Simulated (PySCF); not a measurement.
Consider C3H6O2Si (SMILES C=C[SiH2]C(=O)O).

Input

```
{"job": {"kind": "nmr", "xc": "PBE0", "basis": "pcSseg-1"}, "charge": 0, "multiplicity": 1}
C      2.422660    -0.132306    -0.713159
C      1.183053    -0.489752    -0.410253
Si    -0.125353     0.663610     0.292058
C     -1.757296    -0.343706     0.367310
O     -1.889599    -1.528859     0.189064
O     -2.797931     0.444204     0.669566
H      2.770242     0.878596    -0.573336
H      3.146643    -0.825767    -1.113247
H      0.889457    -1.520785    -0.574198
H     -0.386048     1.836150    -0.546808
H      0.168686     1.088082     1.665383
H     -3.623317    -0.070152     0.721592
```

Command:

```sh
OMP_NUM_THREADS=1 python probes_run.py task.json out
```

Geometry: GFN2-xTB.

All numbers below come from PySCF, PBE0/pcSseg-1, SCF density, gas phase, non-relativistic.

**What can the converged electron density and electron localisation function tell about the bonding?**

C–O (1.21 Å): ρ is about 3.3 e/Å³ halfway; the ELF peaks at about 0.85 between the atoms (a multiple bond).
C–C (1.33 Å): ρ is about 2.3 e/Å³ halfway; the ELF peaks at about 0.90 between the atoms; a short, multiple covalent bond.
C–Si (1.88 Å): ρ is about 0.94 e/Å³ halfway; the ELF peaks at about 0.95 between the atoms (a covalent bond).
O–H (0.97 Å): ρ is about 3.7 e/Å³ halfway; the ELF climbs to about 1 towards the hydrogen, as it does in any bond to H; a covalent bond by its length.

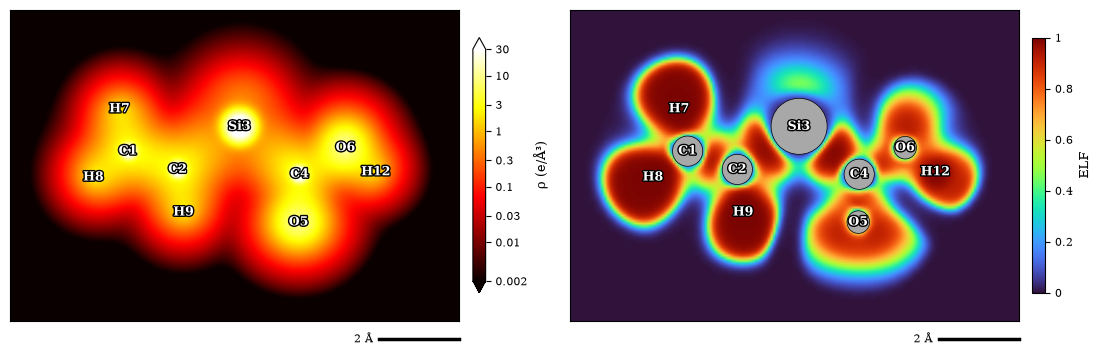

Computed electron density and electron localisation function on the plane of atoms C2, Si3 and C4, in this order. Grey discs cover the atomic cores in the ELF map. 

The PBE0/pcSseg-1 NMR shielding run behind this (12 atoms in its input) needed 15 s of wall time on one thread of Intel Xeon 6975P-C, with a peak memory of 0.67 GiB. The host was shared with other jobs.
